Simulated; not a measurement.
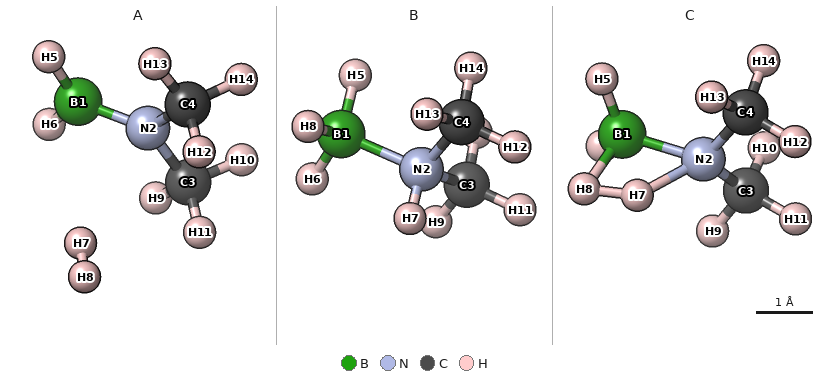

Three geometries of C$_{2}$H$_{10}$BN: a saddle point and the two minima that it joins, in shuffled order. A ball-and-stick model, seen from a free direction. Sticks join atoms that are closer than about 1.2 times the sum of their covalent radii (a little more with hydrogen).

Stationary points at PBE0-D4/def2-TZVP, single-point energies with CCSD(T)/CBS, CAM-B3LYP-D4, r2SCAN0-D4, RPA@PBE (def2-TZVPP where no basis is named). The energies are electronic, without zero-point or thermal terms, and both ends are the minima reached downhill from the saddle, with any fragments still in contact. CCSD(T)/CBS stands for a frozen-core estimate: MP2 correlation extrapolated from def2-TZVPP and def2-QZVPP, CCSD(T) minus MP2 from the smaller set.

**Which frame is the transition state, what reaction does it lead through, and what barrier is to be expected?**

Frame C is the saddle point. Counted by bonded pieces, A holds C₂H₈BN + H₂ and B holds C₂H₁₀BN. From A over the saddle to B, bonds form: B1–H8 (3.87 → 1.38 → 1.21 Å), N2–H7 (2.81 → 1.43 → 1.02 Å). A bond breaks: H7–H8 (0.75 → 0.96 → 2.48 Å). The saddle has one imaginary mode, 1248i cm⁻¹. With CCSD(T)/CBS the barrier is 1.79 eV from A and 1.93 eV from B, and B lies 0.14 eV below A.

```
       level  barrier from A (eV)  barrier from B (eV)  B less A (eV)
 CCSD(T)/CBS                 1.79                 1.93          −0.14
CAM-B3LYP-D4                 1.75                 1.88          −0.12
  r2SCAN0-D4                 1.61                 1.84          −0.23
     RPA@PBE                 1.84                 1.97          −0.13
```

Against CCSD(T)/CBS, CAM-B3LYP-D4 comes closest on the barrier from A (−0.04 eV) and r2SCAN0-D4 misses most (−0.18 eV).

Limits of the set-up: the start holds two separate molecules, 2.7 Å apart at their closest, whose relative position is a soft coordinate.

Timing: 12 of the runs behind this (inputs of 14 atoms) took 2.6 s to 2.4 min of wall time each (median 4.7 s), on 4 threads of Arm Neoverse V1. Of these: CAM-B3LYP-D4/def2-TZVPP (3 runs), 2.6 to 3.5 s each; r2SCAN0-D4/def2-TZVPP (3 runs), 3.6 to 3.9 s each; PBE0-D4/def2-TZVP vibrational analysis (3 runs), 2.4 min each. Launch command: `dft run in.yaml --threads 4 --pin off --events-out ev --progress --plain --max-ram 9574MiB`. This isn't a like-for-like benchmark. The hosts were shared, and the program was a development build.
